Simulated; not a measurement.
# YC3 (built on the sites of a database entry of InC3): a soft mode frozen in, part 2 of 3

Aim: this structure of YC3 (built on the sites of a database entry of InC3) is to be tested for unstable modes, and one is followed downhill.

DFT PBEsol, scalar-relativistic, plane waves, PAW.

So far, highest frequency on the path or at a solved wavevector (cm⁻¹): step 2 (response at finite wavevector) 479. Also lowest frequency on the path (cm⁻¹): step 2 -798.

The structure was built from a prototype and need not be the compound's stable phase.

### Step 6. Relaxing from the distorted cell

Starting from the lowest point found, all atoms and the cell are let go, so that strain and other modes of the same symmetry can join in.

input.yaml

```yaml
crystal:
  lattice:
    - [3.4934150787, 0.0, 0.0]
    - [0.0, 3.4934150787, 0.0]
    - [0.0, 0.0, 6.9868301574]
  atoms:
    - { symbol: "Y", position: [0.0, 0.0, 0.0] }
    - { symbol: "Y", position: [0.0, 0.0, 0.5] }
    - { symbol: C, position: [0.0, 0.5596818765, 0.25] }
    - { symbol: C, position: [0.0, 0.4403181235, 0.75] }
    - { symbol: C, position: [0.5, -0.1717517061, 0.25] }
    - { symbol: C, position: [0.5, 0.1717517061, 0.75] }
    - { symbol: C, position: [0.5, 0.5, 0.0] }
    - { symbol: C, position: [0.5, 0.5, 0.5] }
kpoints:
  mp_grid: { grid: [8, 8, 4] }
hamiltonian:
  xc: pbesol
scf:
  occupations: { method: methfessel_paxton, width: 0.15 }
output:
  forces: true
  stress: true
  eigenvalues: true
relax:
  adjacent_minimum: "off"
  f_tol: 0.002
  max_steps: 120
  cell: { stress_tol: 0.03 }
```

The run is started by

```console
$ dft run input.yaml --threads 8 --pin off --max-ram 14336MiB --backend cpu --events-out ev --progress --plain --runs-dir out
```

Numbers of over 12 decimals in the logs are rounded to 6 here.

The log of the run:

```text
[...]
Crystal: 8 atoms, lattice volume = 85.267 Å³
Basis set: ecut = 420 eV, 1667 PW (Γ), exchange–correlation on 48×48×96 points (8 copies of the dense FFT grid, shifted against one another)
Bands: 31, of which v1, the nominal top of the filled ones, is band 23 counted from 1 (22 counted from 0)
Symmetry: 8 space group operations
[...]
k-points: 75 of 256
[...]
SCF iter   1: F=—  HF=-9056.207277 eV  |F-HF|=—  |Δ(HF+E_count)|=         —  Δρ=1.37e-2  dr2=1.27e-1  ethr=1.77e-3  ⟨swp⟩=4.2  Hψ=9413  notcnv=0
[...]
SCF iter   6: F=-9056.172539 eV  HF=-9056.172539 eV  |F-HF|=2.40e-8  |Δ(HF+E_count)|=   1.56e-7  S|Δr|=    0.00e0  Δρ=8.48e-6  dr2=7.11e-8  ethr=2.17e-10  ⟨swp⟩=7.8  Hψ=10876  notcnv=0
SCF 1 converged in 6 iterations: F = -9056.172539 eV  dr2 = 7.11e-8
[...]
relax step   1: F+E_penalty+E_count = -9056.17253924 eV  Δ(F+E_penalty+E_count) = +0.000e0 eV  max|allowed force component| = 1.993e0 eV/Å  Δτ_max = 0.0000 Å  P = -3.320 GPa  Ω = 85.267 Å³  (6 SCF iters, dr2 threshold 1.00e-7 eV, accepted)
Crystal: 8 atoms, lattice volume = 84.415 Å³
Basis set: ecut = 420 eV, 1649 PW (Γ), exchange–correlation on 48×48×96 points (8 copies of the dense FFT grid, shifted against one another)
[...]
iter 1 solved again at ethr=1.79e-3 eV; its pass at ethr=3.10e-3 eV (dr2=8.23e-1 eV) is discarded
[...]
SCF iter   6: F=-9057.758708 eV  HF=-9057.758708 eV  |F-HF|=4.89e-8  |Δ(HF+E_count)|=   2.71e-7  S|Δr|=    0.00e0  Δρ=1.35e-5  dr2=1.94e-7  ethr=1.74e-9  ⟨swp⟩=7.8  Hψ=10498  notcnv=0
SCF 2 converged in 6 iterations: F = -9057.758708 eV  dr2 = 1.94e-7
relax step   2: F+E_penalty+E_count = -9057.75870775 eV  Δ(F+E_penalty+E_count) = -1.586e0 eV  max|allowed force component| = 2.150e0 eV/Å  Δτ_max = 0.1838 Å  P = -5.901 GPa  Ω = 84.415 Å³  energy of the carried Pulay correction = +1.554e-3 eV  (6 SCF iters, dr2 threshold 8.00e-7 eV, accepted)
Crystal: 8 atoms, lattice volume = 81.596 Å³
Basis set: ecut = 420 eV, 1601 PW (Γ), exchange–correlation on 48×48×96 points (8 copies of the dense FFT grid, shifted against one another)
[...]
SCF iter   6: F=-9059.117729 eV  HF=-9059.117729 eV  |F-HF|=4.19e-8  |Δ(HF+E_count)|=   2.19e-7  S|Δr|=    0.00e0  Δρ=1.30e-5  dr2=1.55e-7  ethr=1.74e-9  ⟨swp⟩=7.5  Hψ=10835  notcnv=0
SCF 3 converged in 6 iterations: F = -9059.117729 eV  dr2 = 1.55e-7
relax step   3: F+E_penalty+E_count = -9059.11772885 eV  Δ(F+E_penalty+E_count) = -1.359e0 eV  max|allowed force component| = 1.628e0 eV/Å  Δτ_max = 0.2000 Å  P = -3.687 GPa  Ω = 81.596 Å³  energy of the carried Pulay correction = +6.809e-3 eV  (6 SCF iters, dr2 threshold 8.00e-7 eV, accepted)
[... from here on, the SCF cycles and remarks between the steps are left out ...]
relax step   4: F+E_penalty+E_count = -9059.64139615 eV  Δ(F+E_penalty+E_count) = -5.237e-1 eV  max|allowed force component| = 3.223e-1 eV/Å  Δτ_max = 0.1948 Å  P = +0.974 GPa  Ω = 78.968 Å³  energy of the carried Pulay correction = +1.187e-2 eV  (7 SCF iters, dr2 threshold 8.00e-7 eV, accepted)
relax step   5: F+E_penalty+E_count = -9059.63473870 eV  Δ(F+E_penalty+E_count) = +6.657e-3 eV  max|allowed force component| = 5.209e-1 eV/Å  Δτ_max = 0.0382 Å  P = -1.733 GPa  Ω = 79.599 Å³  energy of the carried Pulay correction = +1.064e-2 eV  (6 SCF iters, dr2 threshold 8.00e-7 eV, rejected (line search))
relax step   6: F+E_penalty+E_count = -9059.67800635 eV  Δ(F+E_penalty+E_count) = -3.661e-2 eV  max|allowed force component| = 1.038e-1 eV/Å  Δτ_max = 0.0134 Å  P = -0.021 GPa  Ω = 79.097 Å³  energy of the carried Pulay correction = +1.162e-2 eV  (9 SCF iters, accepted)
relax step   7: F+E_penalty+E_count = -9059.67892377 eV  Δ(F+E_penalty+E_count) = -9.174e-4 eV  max|allowed force component| = 9.927e-3 eV/Å  Δτ_max = 0.0062 Å  P = +0.041 GPa  Ω = 79.057 Å³  energy of the carried Pulay correction = +1.169e-2 eV  (4 SCF iters, dr2 threshold 6.73e-7 eV, accepted)
relax step   8: F+E_penalty+E_count = -9059.67891153 eV  Δ(F+E_penalty+E_count) = +1.224e-5 eV  max|allowed force component| = 1.075e-2 eV/Å  Δτ_max = 0.0009 Å  P = -0.044 GPa  Ω = 79.093 Å³  energy of the carried Pulay correction = +1.163e-2 eV  (4 SCF iters, dr2 threshold 1.02e-7 eV, accepted)
relax step   9: F+E_penalty+E_count = -9059.67901485 eV  Δ(F+E_penalty+E_count) = -1.033e-4 eV  max|allowed force component| = 2.636e-3 eV/Å  Δτ_max = 0.0007 Å  P = -0.005 GPa  Ω = 79.073 Å³  energy of the carried Pulay correction = +1.166e-2 eV  (5 SCF iters, dr2 threshold 5.97e-8 eV, accepted)
relax step  10: F+E_penalty+E_count = -9059.67901794 eV  Δ(F+E_penalty+E_count) = -3.090e-6 eV  max|allowed force component| = 2.867e-3 eV/Å  Δτ_max = 0.0004 Å  P = -0.004 GPa  Ω = 79.071 Å³  energy of the carried Pulay correction = +1.167e-2 eV  (6 SCF iters, dr2 threshold 4.34e-10 eV, accepted)
relax step  11: F+E_penalty+E_count = -9059.67902271 eV  Δ(F+E_penalty+E_count) = -4.765e-6 eV  max|allowed force component| = 1.769e-4 eV/Å  Δτ_max = 0.0002 Å  P = +0.002 GPa  Ω = 79.069 Å³  energy of the carried Pulay correction = +1.167e-2 eV  (5 SCF iters, dr2 threshold 5.14e-10 eV, accepted)
relax step  12: F+E_penalty+E_count = -9059.71526005 eV  Δ(F+E_penalty+E_count) = -3.624e-2 eV  max|allowed force component| = 2.604e-3 eV/Å  Δτ_max = 0.0000 Å  P = +0.477 GPa  Ω = 79.069 Å³  stress off target by 1.61e0 GPa  SCF on the basis re-selected at this cell (its energy is not comparable with the rows above)  (7 SCF iters)
relax step  13: F+E_penalty+E_count = -9059.71697949 eV  Δ(F+E_penalty+E_count) = -1.719e-3 eV  max|allowed force component| = 1.076e-2 eV/Å  Δτ_max = 0.0024 Å  P = +0.061 GPa  Ω = 79.224 Å³  energy of the carried Pulay correction = -4.771e-4 eV  (4 SCF iters, dr2 threshold 8.00e-7 eV, accepted)
relax step  14: F+E_penalty+E_count = -9059.71719490 eV  Δ(F+E_penalty+E_count) = -2.154e-4 eV  max|allowed force component| = 1.247e-2 eV/Å  Δτ_max = 0.0009 Å  P = +0.099 GPa  Ω = 79.192 Å³  energy of the carried Pulay correction = -4.558e-4 eV  (4 SCF iters, dr2 threshold 4.45e-7 eV, accepted)
relax step  15: F+E_penalty+E_count = -9059.71711789 eV  Δ(F+E_penalty+E_count) = +7.701e-5 eV  max|allowed force component| = 9.460e-4 eV/Å  Δτ_max = 0.0006 Å  P = -0.003 GPa  Ω = 79.237 Å³  energy of the carried Pulay correction = -5.596e-4 eV  (4 SCF iters, dr2 threshold 3.67e-8 eV, accepted)
relax step  16: F+E_penalty+E_count = -9059.71778361 eV  Δ(F+E_penalty+E_count) = -6.657e-4 eV  max|allowed force component| = 9.796e-4 eV/Å  Δτ_max = 0.0000 Å  P = +0.008 GPa  Ω = 79.237 Å³  stress off target by 3.73e-2 GPa  SCF on the basis re-selected at this cell (its energy is not comparable with the rows above)  (5 SCF iters)
relax step  17: F+E_penalty+E_count = -9059.71778015 eV  Δ(F+E_penalty+E_count) = +3.461e-6 eV  max|allowed force component| = 6.948e-4 eV/Å  Δτ_max = 0.0002 Å  P = +0.006 GPa  Ω = 79.238 Å³  energy of the carried Pulay correction = -5.269e-6 eV  (4 SCF iters, dr2 threshold 3.48e-9 eV, accepted)
[...]
SCF iter   1: F=—  HF=-9059.717766 eV  |F-HF|=—  |Δ(HF+E_count)|=         —  Δρ=2.25e-6  dr2=3.03e-9  ethr=4.67e-8  ⟨swp⟩=3.0  Hψ=15989  notcnv=0
eigensolver tolerance schedule: the retry pair's looser diagonalisation over-reported the residual by 7100.19 of it (diagonalisation noise at 0.12 of the residual, at the tolerance the schedule requests for it); recorded, not acted on — ethr = c·dr2/N_el stays at c = 1.0e-1
SCF iter   2: F=—  HF=-9059.717767 eV  |F-HF|=—  |Δ(HF+E_count)|=   9.28e-7  S|Δr|=    0.00e0  Δρ=1.34e-6  dr2=1.33e-9  ethr=6.58e-12  ⟨swp⟩=3.0  Hψ=4474  notcnv=0
[...]
SCF iter   5: F=-9059.717767 eV  HF=-9059.717767 eV  |F-HF|=1.82e-12  |Δ(HF+E_count)|=  1.27e-11  S|Δr|=    0.00e0  Δρ=1.22e-7  dr2=7.07e-12  ethr=1.00e-12  ⟨swp⟩=5.9  Hψ=9616  notcnv=0
SCF 18 converged in 5 iterations: F = -9059.717767 eV  dr2 = 7.07e-12
relax step  18: F+E_penalty+E_count = -9059.71776723 eV  Δ(F+E_penalty+E_count) = +1.293e-5 eV  max|allowed force component| = 6.947e-4 eV/Å  Δτ_max = 0.0000 Å  P = +0.006 GPa  Ω = 79.238 Å³  stress off target by 8.09e-3 GPa  SCF on the basis re-selected at this cell (its energy is not comparable with the rows above)  (5 SCF iters)
basis re-selected at this cell: Δ(F+E_penalty+E_count) = +1.293e-5 eV, ΔP = -0.000 GPa vs the last step (what re-selecting the basis moved, of the pressure what is left beyond the Pulay correction that the steps carried, after the strain that the cell walked since its last selection, with what the two solves' SCF thresholds leave and, on support functions, any second-order correction that the steps lacked; it is no m [...]
SCF converged after 5 iterations
[...]
Free energy (F): -9059.717767 eV
[...]
Internal energy: -9059.716603 eV  (E = F + TS)
E sigma→0 (E₀):  -9059.717476 eV
Entropy (-TS):   -0.001165 eV (-0.146 meV/atom)
Fermi energy:    13.768573 eV
[...]
--- Forces (eV/Å), atoms counted from 1 ---
  atom   1  Y      0.00000000     0.00000000     0.00000000
  atom   2  Y      0.00000000     0.00000000     0.00000000
  atom   3  C      0.00000000     0.00042307    -0.00000000
  atom   4  C      0.00000000    -0.00042307     0.00000000
  atom   5  C      0.00000000    -0.00069474     0.00000000
  atom   6  C      0.00000000     0.00069474    -0.00000000
  atom   7  C      0.00000000     0.00000000     0.00000000
  atom   8  C      0.00000000     0.00000000     0.00000000
  max |Σ_I F_I| component: 6.31e-30 eV/Å
--- Stress (GPa, compression-positive) ---
        0.008094      -0.000000       0.000000
       -0.000000       0.006254      -0.000000
        0.000000      -0.000000       0.002403
  P = ⅓ Tr σ = 0.0056 GPa (0.056 kbar)
--- Band table (eV; the first three rows and the last of 75) ---
  k-point 0: bands = [... 19 lower, 11.8439, 11.9428, 13.1305, 13.1878, 13.2469, 14.4348, 15.6189, 15.6638, ... 4 higher]
  k-point 1: bands = [... 19 lower, 11.7487, 11.7583, 12.8863, 13.5725, 14.0067, 14.0411, 15.4482, 15.5948, ... 4 higher]
  k-point 2: bands = [... 19 lower, 11.2251, 12.0278, 12.0278, 14.4183, 14.4183, 14.7990, 14.7990, 15.7120, ... 4 higher]
  k-point 74: bands = [... 19 lower, 10.0972, 11.8053, 11.8053, 15.1347, 15.1347, 17.2626, 17.2626, 17.6259, ... 4 higher]
--- Relaxed structure (15 steps of the walk, 14 accepted, 3 SCFs on fresh bases) ---
  F+E_penalty+E_count = -9059.71776723 eV   max|allowed force component| = 6.947e-4 eV/Å   (the final SCF, on the basis selected at the relaxed cell)
  cell:  # Å, volume = 79.2381 Å³
    - [3.110737, 0.0, 0.0]
    - [0.0, 3.971666, 0.0]
    - [0.0, 0.0, 6.413541]
  atoms:
    - { symbol: Y, position: [0, 9.853801566925366e-19, 0] }
    - { symbol: Y, position: [0, 9.853801566925366e-19, 0.5] }
    - { symbol: C, position: [0, 0.475843, 0.25] }
    - { symbol: C, position: [0, 0.524157, 0.75] }
    - { symbol: C, position: [0.5, -0.332516, 0.25] }
    - { symbol: C, position: [0.5, 0.332516, 0.75] }
    - { symbol: C, position: [0.5, 0.500000, 0] }
    - { symbol: C, position: [0.5, 0.500000, 0.5] }
```

It took 14 s on 8 threads of Intel Xeon 6975P-C (Granite Rapids), shared host; peak memory 0.62 GiB; 95 s of CPU time.

Relaxation path:

```csv
step,energy less that of the first step (eV),largest force component (eV/Å),pressure (GPa),volume (Å³)
1,0.0000,1.9932,-3.32,85.27
2,-1.5862,2.1496,-5.90,84.42
3,-2.9452,1.6279,-3.69,81.60
4,-3.4689,0.3223,0.97,78.97
5,-3.4622,0.5209,-1.73,79.60
6,-3.5055,0.1038,-0.02,79.10
7,-3.5064,0.0099,0.04,79.06
8,-3.5064,0.0108,-0.04,79.09
9,-3.5065,0.0026,-0.01,79.07
10,-3.5065,0.0029,0.00,79.07
11,-3.5065,0.0002,0.00,79.07
12*,-3.5427,0.0026,0.48,79.07
13,-3.5444,0.0108,0.06,79.22
14,-3.5447,0.0125,0.10,79.19
15,-3.5446,0.0009,0.00,79.24
16*,-3.5452,0.0010,0.01,79.24
17,-3.5452,0.0007,0.01,79.24
18*,-3.5452,0.0007,0.01,79.24
```

Relaxation steps marked * repeat the geometry before them on a plane-wave basis chosen anew for their cell, so energy and pressure can jump there. Relaxation step 5 was tried and not accepted.

Forces are held to the 8 operations that the run works with; a distortion that breaks them can't arise in this run.

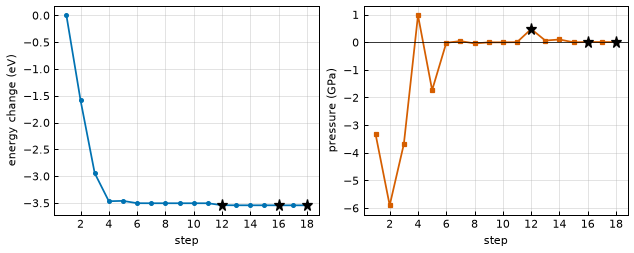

Energy and pressure along the relaxation. Stars mark steps on a basis chosen anew.

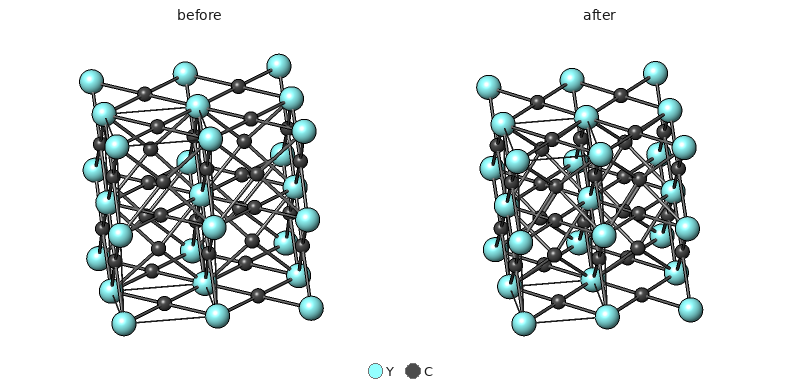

The structure before and after the relaxation, drawn at the same scale.

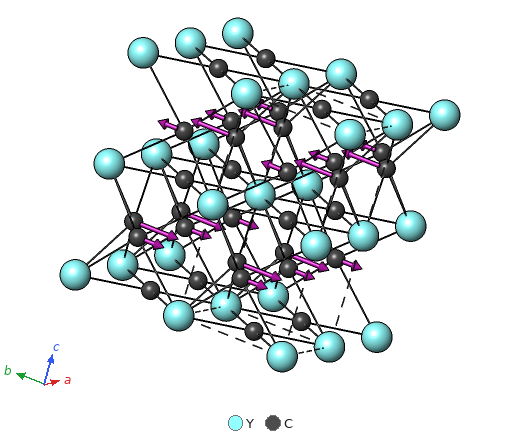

Displacements in the relaxation, exaggerated, measured against the changing cell; the longest in the cell stands for 0.64 Å. 2×2×1 cells are drawn. Some periodic images of atoms are drawn too.

```csv
cell as run,before,after,change
a (Å),3.493,3.111,-11.0 %
b (Å),3.493,3.972,+13.7 %
c (Å),6.987,6.414,-8.2 %
volume (Å³/atom),10.66,9.90,-7.1 %
```

The atoms that moved most (Å, as changes of fractional coordinates times the final cell):

```csv
atom,dx,dy,dz,length
C5,0.000,-0.639,0.000,0.639
C6,0.000,0.639,0.000,0.639
C3,0.000,-0.333,0.000,0.333
C4,0.000,0.333,0.000,0.333
```

This step gave:

```yaml
pressure: 0.005583 GPa
volume_per_atom: 9.905 Å³
```

The distorted start has space group Pmma; the relaxation ends in Pmma.

### Step 7. The new phase in its own primitive cell

The relaxed structure is symmetrised, reduced to its primitive cell and relaxed tightly, as its phonons need.

input.yaml

```yaml
crystal:
  lattice:
    - [6.4135409565, 0.0, 0.0]
    - [0.0, 3.1107371486, 0.0]
    - [0.0, 0.0, 3.9716660054]
  atoms:
    - { symbol: "Y", position: [0.0, 0.0, 0.0] }
    - { symbol: "Y", position: [0.5, 0.0, 0.0] }
    - { symbol: C, position: [0.25, 0.0, 0.4758428265] }
    - { symbol: C, position: [0.75, 0.0, 0.5241571735] }
    - { symbol: C, position: [0.25, 0.5, 0.6674837817] }
    - { symbol: C, position: [0.75, 0.5, 0.3325162183] }
    - { symbol: C, position: [0.0, 0.5, 0.5] }
    - { symbol: C, position: [0.5, 0.5, 0.5] }
kpoints:
  mp_grid: { grid: [6, 10, 8] }
hamiltonian:
  xc: pbesol
scf:
  occupations: { method: methfessel_paxton, width: 0.15 }
output:
  forces: true
  stress: true
  eigenvalues: true
relax:
  adjacent_minimum: "off"
  f_tol: 0.001
  max_steps: 60
  cell: { stress_tol: 0.01 }
```

The log of the run:

```text
[...]
Crystal: 8 atoms, lattice volume = 79.238 Å³
Basis set: ecut = 420 eV, 1559 PW (Γ), exchange–correlation on 90×48×54 points (8 copies of the dense FFT grid, shifted against one another)
Bands: 31, of which v1, the nominal top of the filled ones, is band 23 counted from 1 (22 counted from 0)
Symmetry: 8 space group operations
[...]
k-points: 120 of 480
[...]
- [7.289563, 0, -5.656957738646151e-17]
    - [0, 2.755795, 0]
    - [-3.503142319812419e-17, 0, 4.060248]
  atoms:
    - { symbol: Y, position: [0, 0, 0] }
    - { symbol: Y, position: [0.5, 0, 0] }
    - { symbol: C, position: [0.25, 0, 0.471435] }
    - { symbol: C, position: [0.75, 0, 0.528565] }
    - { symbol: C, position: [0.25, 0.5, 0.661853] }
    - { symbol: C, position: [0.75, 0.5, 0.338147] }
    - { symbol: C, position: [0.0, 0.5, 0.5] }
    - { symbol: C, position: [0.5, 0.5, 0.5] }
[key lines of the parts left out:]
SCF converged after 4 iterations
Free energy (F): -9060.059276 eV
Fermi energy:    12.962697 eV
P = ⅓ Tr σ = 0.0010 GPa (0.010 kbar)
```

The job ended after 24 s (8 threads; peak memory 0.71 GiB; 2.9 min of CPU time).

The steps of the relaxation:

```csv
step,energy less that of the first step (eV),largest force component (eV/Å),pressure (GPa),volume (Å³)
1,0.0000,0.1086,0.06,79.24
2,-0.0096,0.0828,0.40,79.12
3,-0.0682,0.4595,0.72,79.11
4,-0.2075,1.0284,2.45,78.76
5,-0.1562,0.9150,5.61,79.06
6,-0.3159,0.0703,-0.16,80.46
7,-0.3237,0.2553,-1.89,81.71
8,-0.3328,0.0308,0.41,80.84
9,-0.3338,0.0246,0.02,81.00
10,-0.3338,0.0040,-0.06,81.11
11,-0.3339,0.0037,0.01,81.08
12,-0.3339,0.0004,0.00,81.09
13*,-0.3736,0.0167,0.46,81.09
14,-0.3751,0.0165,0.08,81.54
15,-0.3751,0.0110,-0.01,81.55
16,-0.3751,0.0015,-0.02,81.56
17,-0.3751,0.0000,0.00,81.55
18*,-0.3760,0.0002,0.02,81.55
19,-0.3760,0.0012,-0.01,81.57
20,-0.3760,0.0001,0.00,81.56
21*,-0.3760,0.0000,0.00,81.56
```

Relaxation steps marked * repeat the geometry before them on a plane-wave basis chosen anew for their cell, so energy and pressure can jump there. Relaxation step 5 was tried and not accepted.

The run keeps the 8 symmetry operations that it works with, so distortions that break them were not tested.

```csv
cell as run,before,after,change
a (Å),6.414,7.290,+13.7 %
b (Å),3.111,2.756,-11.4 %
c (Å),3.972,4.060,+2.2 %
volume (Å³/atom),9.90,10.20,+2.9 %
```

The atoms that moved most (Å, as changes of fractional coordinates times the final cell):

```csv
atom,dx,dy,dz,length
C5,0.000,0.000,-0.023,0.023
C6,0.000,0.000,0.023,0.023
C3,0.000,0.000,-0.018,0.018
C4,0.000,0.000,0.018,0.018
```

This step gave:

| Property | Result |
| --- | --- |
| pressure | 0.001046 GPa |
| volume per atom | 10.20 Å³ |

The largest force component left is 0.040 meV/Å and the pressure is 0.001 GPa, within the tolerances set. The cell now holds 10.20 Å³/atom.

(Continued in part 3 of 3.)

[Logs are printed without paths, hosts, clocks, repeated set-up lines and the standing remarks that a program may print on its own settings, such as how far it seeks lower states.]

[Hosts, paths, dates, database ids (printed as entryN), source tags and the programs' standing remarks are cut or masked in the printed files.]
